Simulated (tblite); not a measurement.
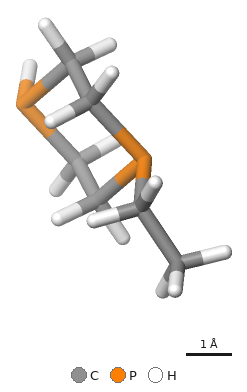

C6H14P2, before the relaxation. Style: stick. Shown from a free direction.

All numbers below come from GFN2-xTB geometry optimisation, gas phase (tblite).

```xyz
22

C     3.0513   -0.5751   -0.8432
C     2.1014    0.3030   -0.0314
P     0.4461    0.4509   -0.7920
C    -0.2887   -1.2027   -0.3916
C    -1.8107   -1.2313   -0.5377
P    -2.6776   -0.2346    0.7658
C    -1.9462    1.4313    0.3490
C    -0.4199    1.4583    0.5226
H     2.6777   -1.6031   -0.9222
H     4.0254   -0.6117   -0.3652
H     3.1693   -0.1804   -1.8581
H     2.0180   -0.1113    0.9935
H     2.5358    1.3015    0.0778
H     0.0011   -1.5050    0.6312
H     0.1497   -1.9332   -1.0670
H    -2.1088   -0.8590   -1.5214
H    -2.1687   -2.2577   -0.4600
H    -3.9199   -0.0836    0.1165
H    -2.2388    1.7099   -0.6607
H    -2.3928    2.1627    1.0369
H    -0.1418    1.1012    1.5179
H    -0.0723    2.4892    0.4317
```

Q: Where does the relaxation end?

A: The energy falls by 0.083 eV in 35 geometry steps. The largest move after the best rigid fit is that of H18, 0.087 Å. Largest moves by element: H 0.087 Å, P 0.080 Å, C 0.022 Å. Some distances before and after: C2–P3 1.828 → 1.862 Å, C2–H12 1.109 → 1.094 Å, P3–C4 1.853 → 1.865 Å, C7–C8 1.536 → 1.525 Å. Bond angles that change, for instance: C5–P6–H18 98.4° → 95.4°, C4–C5–P6 112.8° → 110.3°, P3–C2–H13 109.1° → 106.6°.

Final geometry:

```xyz
22

C     3.0342   -0.5686   -0.8359
C     2.0849    0.2974   -0.0184
P     0.4168    0.4566   -0.8305
C    -0.2902   -1.2087   -0.3794
C    -1.8063   -1.2169   -0.5496
P    -2.6164   -0.2438    0.8164
C    -1.9334    1.4233    0.3426
C    -0.4179    1.4389    0.5160
H     2.6597   -1.5873   -0.9099
H     4.0189   -0.5986   -0.3727
H     3.1397   -0.1701   -1.8429
H     1.9667   -0.1077    0.9913
H     2.4900    1.3102    0.0669
H    -0.0203   -1.4606    0.6521
H     0.1606   -1.9511   -1.0455
H    -2.0837   -0.7996   -1.5224
H    -2.1863   -2.2420   -0.4936
H    -3.8419   -0.0799    0.1538
H    -2.2027    1.6592   -0.6915
H    -2.3963    2.1680    0.9979
H    -0.1435    1.0350    1.4966
H    -0.0429    2.4656    0.4512
```

The end point in the same view:

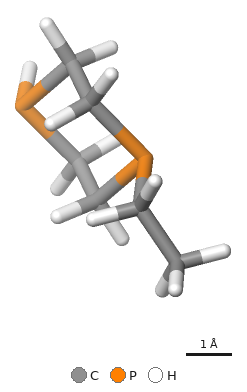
